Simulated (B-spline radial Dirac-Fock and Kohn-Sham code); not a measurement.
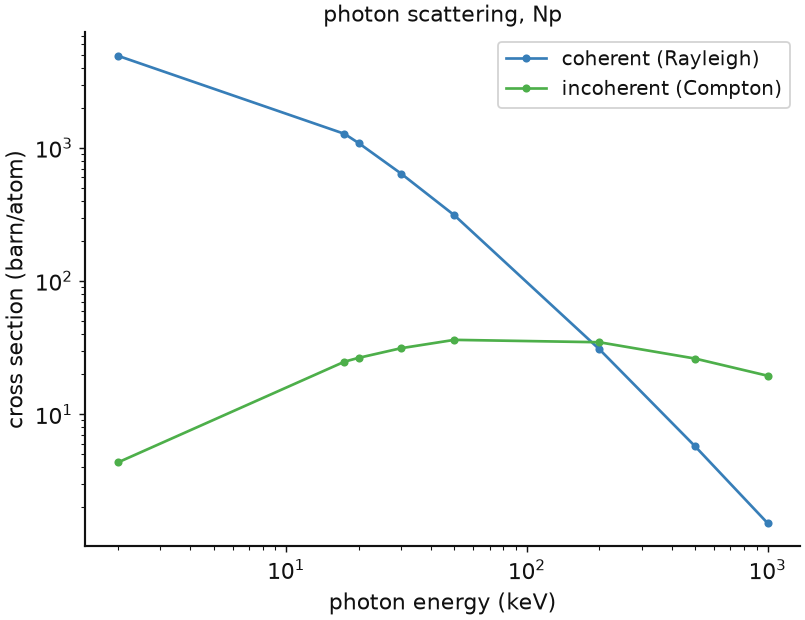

Coherent and incoherent photon scattering cross sections against photon energy, computed at the marked points and joined by straight lines. Species: neutral neptunium ([Rn] 5f3 6d1 7s2 7p1), which is not the ground configuration. Level of theory: Thomson × f² and Klein–Nishina × S on Dirac–Fock densities, without anomalous dispersion; calculated with a B-spline radial atomic code.

What are the two cross sections at 20.00 keV?

Answer. Coherent 1090 b, incoherent 26.4 b.

Where does Compton scattering overtake Rayleigh scattering?

Answer. Between 50.0 keV and 200 keV.
